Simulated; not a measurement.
# Sn5As3: the cost of one run

Method: DFT PBE, scalar-relativistic, plane waves, PAW, unless a step names another level.

3 further runs of the same task are left out: 1 that didn't finish, 2 set aside as unsound or not needed.

## Step 1: The structure to begin with

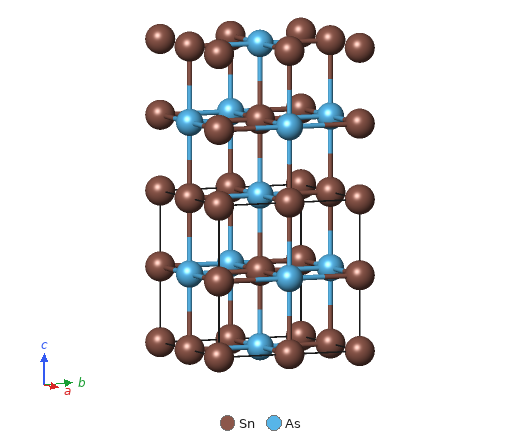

The starting structure, seen slightly off an axis (tin brown, arsenic blue). 1×1×2 cells are drawn. Atoms on the faces are drawn again on the opposite ones.

Coordinates:

```
Sn As
1.0
     5.90465    0.00000    0.00000
     0.00000    5.90465    0.00000
     0.00000    0.00000    5.90465
Sn As
5 3
Direct
  0.00000 0.00000 0.00000
  0.50000 0.00000 0.00000
  0.50000 0.50000 0.50000
  0.00000 0.50000 0.00000
  0.00000 0.00000 0.50000
  0.50000 0.00000 0.50000
  0.50000 0.50000 0.00000
  0.00000 0.50000 0.50000
```

It came out lowest among 15 distinct ends of the trial cells. At a tolerance of 0.05 Å it has space group Pm-3m (No. 221).

## Step 2: Relaxing to 0.001 eV/Å, on the response runs' mesh and smearing

The input, input.yaml:

```yaml
crystal:
  lattice:
    - [5.9046489246, 0.0, 0.0]
    - [0.0, 5.9046489246, 0.0]
    - [0.0, 0.0, 5.9046489246]
  atoms:
    - { symbol: Sn, position: [0.0, 0.0, 0.0] }
    - { symbol: Sn, position: [0.5, 0.0, 0.0] }
    - { symbol: Sn, position: [0.5, 0.5, 0.5] }
    - { symbol: Sn, position: [0.0, 0.5, 0.0] }
    - { symbol: Sn, position: [0.0, 0.0, 0.5] }
    - { symbol: As, position: [0.5, 0.0, 0.5] }
    - { symbol: As, position: [0.5, 0.5, 0.0] }
    - { symbol: As, position: [0.0, 0.5, 0.5] }
basis:
  ecutwfc: 420
kpoints:
  mp_grid: { grid: [6, 6, 6] }
hamiltonian:
  xc: pbe
scf:
  occupations: { method: gaussian, width: 0.1 }
output:
  forces: true
  stress: true
  eigenvalues: true
relax:
  adjacent_minimum: "off"
  f_tol: 0.001
  max_steps: 60
  cell: { stress_tol: 0.01 }
```

The run is started by

```sh
> dft run input.yaml --threads 3 --pin off --max-ram 7680MiB --backend cpu --events-out ev --progress --plain --runs-dir out
```

Q: Estimate wall time and peak memory on 3 threads of Intel Xeon 6975P-C (Granite Rapids), shared host.

About 15 s, with a peak of 0.73 GiB.
